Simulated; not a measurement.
ZnSnN$_{2}$

```xyz
12
Lattice="3.3878 0.0000 0.0000 -1.6939 2.9339 0.0000 0.0000 0.0000 16.9080" Properties=species:S:1:pos:R:3 pbc="T T T"
Zn    0.0000    0.0000    0.0935
Zn    1.6939    0.9780    5.7294
Zn    0.0000    1.9559   11.3655
Sn    0.0000    1.9559    2.7164
Sn    0.0000    0.0000    8.3525
Sn    1.6939    0.9780   13.9885
N     0.0000    1.9559    0.6848
N     0.0000    0.0000    6.3207
N     1.6939    0.9780   11.9568
N     1.6939    0.9780    3.5502
N     0.0000    1.9559    9.1863
N     0.0000    0.0000   14.8222
```

Space group R3m; started from the II-IV-V2 ordering on zincblende lattice prototype, which need not be the ambient phase; changed on purpose from its base cell (uniaxial z strain +3.0%); not relaxed (largest force 0.3 eV/Å); computed pressure about −4 GPa in this cell.

Computed with an electronic-structure code, DFT, HSE06, plane waves, PAW.

The density is the valence pseudo-density of a PAW calculation; it isn't the true density close to the nuclei.

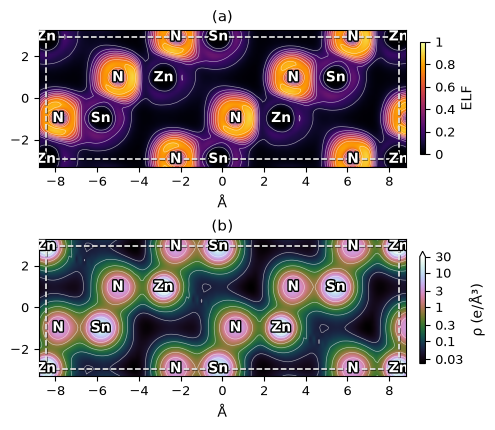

Figure 1. (a) electron localisation function; (b) valence pseudo-density on the (110) plane of the conventional cell.

Question: Describe what can be read from this map.

Answer: Atoms in the plane: Zn, Sn and N.
Sn–N (2.03 Å): the density is about 0.8 e/Å³ at the midpoint; the ELF peaks at about 0.75 in the valence shell of N, 0.7 Å from its nucleus, and is about 0.40 at the midpoint.
Zn–N (2.04 Å): the density is about 0.57 e/Å³ at the midpoint; the ELF peaks at about 0.85 in the valence shell of N, 0.7 Å from its nucleus, and is about 0.35 at the midpoint.
Sn–N (2.13 Å): ρ at the midpoint is about 0.66 e/Å³; the ELF peaks at about 0.85 in the valence shell of N, 0.7 Å from its nucleus, and is about 0.35 at the midpoint.
Zn–N (2.18 Å): the density is about 0.42 e/Å³ at the midpoint; the ELF peaks at about 0.90 in the valence shell of N, 0.7 Å from its nucleus, and is about 0.25 at the midpoint: no shared electron pair shows on this line.
Between the atoms the lowest density in this plane is 0.02 e/Å³.

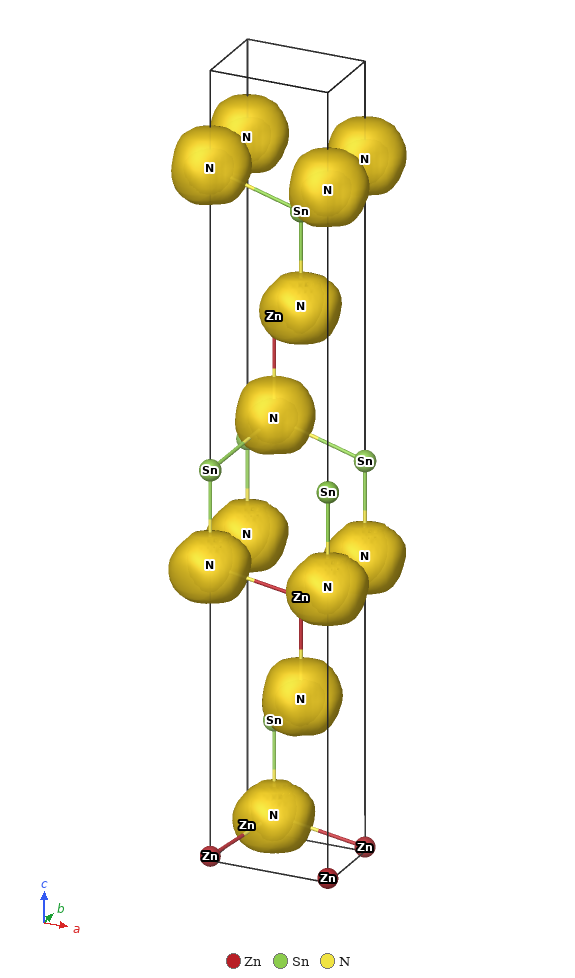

Figure 2. Isosurface of the electron localisation function at 0.75 (yellow), seen slightly off an axis. Core shells and regions of very low density are left out. Sticks mark near contacts.

Question: What do the ELF domains correspond to?

Answer: The ELF exceeds this value in six regions wrapped around N (the valence shell of each), counted in one cell of 12 atoms. Regions shared between cells count once.

Run time: the HSE06 single point behind this (4 atoms in its input) took 1.7 min of wall time on 4 threads of Arm Neoverse V2. Command: `dft run input.yaml --threads 4 --pin off --max-ram 3686MiB --backend cpu --events-out ev --progress --plain --runs-dir out`. The host was shared, so the time is rough. The program was a development build.
